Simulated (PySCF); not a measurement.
Consider C$_{5}$H$_{8}$O$_{4}$.

```xyz
17

C     3.2797   -1.2597   -0.1456
O     2.4599   -0.1052   -0.1706
C     1.1545   -0.2872   -0.0615
O     0.7023   -1.4695    0.0593
C     0.3182    0.8380   -0.0838
C    -1.0509    0.5604    0.0363
O    -1.4976   -0.6241    0.1562
O    -1.9033    1.5715    0.0238
C    -3.2796    1.2597    0.1437
H     3.1649   -1.8064    0.8019
H     3.0311   -1.9399   -0.9734
H     4.3100   -0.9007   -0.2502
H     0.7019    1.8483   -0.1870
H    -0.4800   -1.2637    0.1299
H    -3.8094    2.2191    0.1243
H    -3.4858    0.7331    1.0870
H    -3.6159    0.6263   -0.6903
```

Geometry: PBE0-D3(BJ)/def2-SVP.

Computed with PBE0/pcSseg-1, SCF density, in a benzene solvent model, non-relativistic in PySCF.

> What can the converged electron density and electron localisation function tell about the bonding?

C–O (1.27 Å): ρ is about 2.9 e/Å³ halfway; the ELF peaks at about 0.85 between the atoms: a polar covalent bond.
C–C (1.40 Å): ρ is about 2.1 e/Å³ halfway; the ELF peaks at about 0.95 between the atoms, as expected for localised, covalent bonding.
C–H (1.09 Å): ρ is about 2 e/Å³ halfway; the ELF climbs to about 1 towards the hydrogen, as it does in any bond to H (an ordinary covalent bond to hydrogen).
C–O (1.32 Å): ρ at the midpoint is about 2.5 e/Å³; the ELF peaks at about 0.90 between the atoms: a shared but strongly polarised pair.

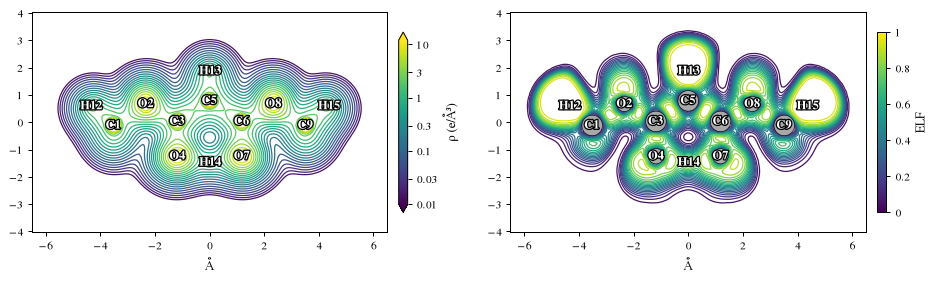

Computed electron density and electron localisation function on the plane of atoms O2, C3 and O4, in this order. Grey discs cover the atomic cores in the ELF map. 

Cost: the PBE0/pcSseg-1 NMR shielding run behind this (17 atoms in its input) took 34 s on one thread of Intel Xeon Platinum 8375C, with a peak memory of 0.96 GiB. The host was shared with other jobs, which can slow a run.
